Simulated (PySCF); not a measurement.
**Run report: O$_{2}$ (charge −1), single-point calculation**

O$_{2}$, charge −1, multiplicity 2, computed with SVWN5/aug-cc-pVTZ, UKS (PySCF 2.14.0).

The geometry is that of the parent species in another charge or spin state. The geometry comes from this level: GFN2-xTB.

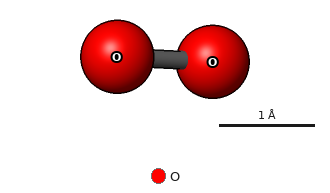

The input geometry (ball-and-stick view, seen at a tilt). Bond lengths as drawn: O–O 1.21 Å.

## Input file (job.py)
```python
from pyscf import gto, dft

mol = gto.M(
    atom='''
O        0.516930      -0.167240       0.266250
O       -0.516930       0.167240      -0.266250
''',
    spin=1,
    verbose=3,
    basis='aug-cc-pvtz',
    max_memory=1860,
    charge=-1,
)

mf = dft.UKS(mol, xc='svwn')
mf.grids.level = 5
mf.conv_tol = 1e-10
mf.kernel()
if not mf.converged:
    mf = mf.newton().run(mf.mo_coeff, mf.mo_occ)

etot = mf.e_tot
print('Final energy', etot)
```

Hardware: 1 thread of AMD EPYC (Zen 3), 24 GiB of memory available, shared host.

Run as:
```bash
OMP_NUM_THREADS=1 python job.py
```

## What the program printed
```
WARN: HOMO -0.23967357777253 >= LUMO -0.23967357777253

WARN: HOMO 0.0945855818619227 >= LUMO 0.0950143410917414

WARN: HOMO 0.151079779308563 >= LUMO 0.151654191256626

WARN: HOMO 0.158667159967314 >= LUMO 0.159162593627327

WARN: HOMO 0.153081797798145 >= LUMO 0.153723345275948

WARN: HOMO 0.152011128279176 >= LUMO 0.152771609471629

WARN: HOMO 0.152030942081653 >= LUMO 0.15278690092475

WARN: HOMO 0.15203381736438 >= LUMO 0.152789587804104

WARN: HOMO 0.152046243411649 >= LUMO 0.152801874288376

WARN: HOMO 0.152045981476108 >= LUMO 0.152801413179105

WARN: HOMO 0.152045854729445 >= LUMO 0.152801277357789

converged SCF energy = -149.330714628145  <S^2> = 0.7530979  2S+1 = 2.0030955
Final energy -149.33071462814533
```

## Summary

| quantity | value |
| --- | --- |
| outcome | converged |
| total energy | −149.330715 hartree |
| basis functions | 92 |
| ⟨S²⟩ | 0.753 |
| wall time | 4.8 s |
| peak memory | 0.29 GiB |

## Notes

Further notes kept with the run: dipole of an ion depends on the origin.
